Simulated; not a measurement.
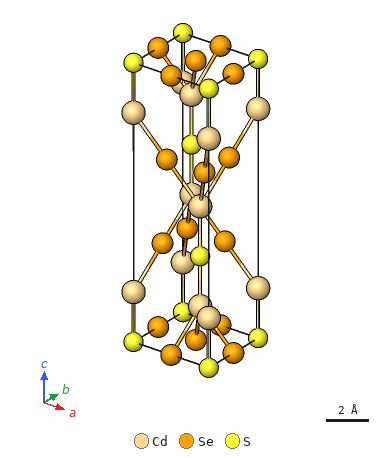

We look at a ball-and-stick model of the crystal slightly off an axis. Thin lines show the conventional unit cell, with boundary atoms drawn in all their periodic places. Cell: a = 6.12 Å, b = 6.12 Å, c = 14.09 Å, α = 90.00°, β = 90.00°, γ = 120.00°.

The structure comes from a random cell made by a generator, so it need not be a real form of the compound. Earlier steps of the study may have refined or changed the cell and positions. It was the input of a calculation with the program.

**State composition, symmetry and coordination.**

Chemical formula Cd2Se3S. The structure has R-3m (No. 166) symmetry and a rhombohedral (trigonal R) lattice. Counting shared atoms by their share gives 6 Cd, 9 Se, 3 S, or 18 atoms. Each Cd atom is coordinated by three Se and one S (about 2.8 Å to Se, 2.5 Å to S). The coordination shell of Se holds two Cd in a linear arrangement at about 2.8 Å. About every S there are two Cd in a linear arrangement at about 2.5 Å. The bonds build a three-dimensional framework.

Calculation details: unnamed code, DFT PBE, scalar-relativistic, plane waves, PAW; an energy cutoff of 420 eV, k-points about 0.11 Å⁻¹ apart, Gaussian smearing of 0.1 eV, no spin polarisation.

**Is it conducting or gapped at this level?**

A metal: bands cross the Fermi level.

**What charge does Bader's analysis assign to each element?**

Cd +0.63 e; Se -0.25 e; S -0.51 e.

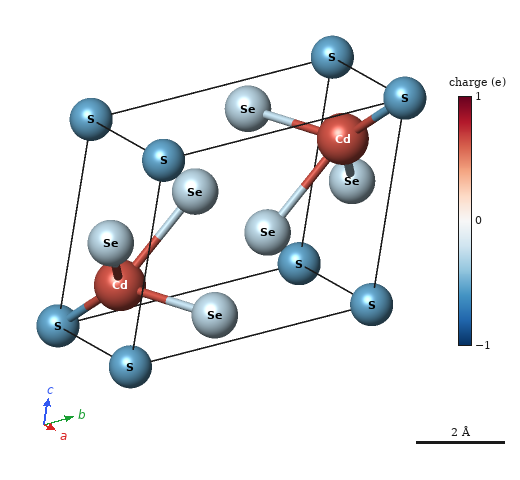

The atoms coloured by those charges. The run's cell of 6 atoms is drawn, so axes and origin can differ from the first picture.

**Is the structure relaxed at this level of theory?**

Yes. All forces vanish to within 0.01 eV/Å. The pressure is 0.0 GPa, close to zero.

Timing: the PBE single point behind this (6 atoms in its input) needed 5.2 min (wall time) on one thread of Arm Neoverse V1, with a peak memory of 2 GiB. Command: `dft run input.yaml --threads 1 --pin off --max-ram 2560MiB --backend cpu --events-out ev --progress --plain --runs-dir out`. The host was shared with other jobs. The program was a development build.
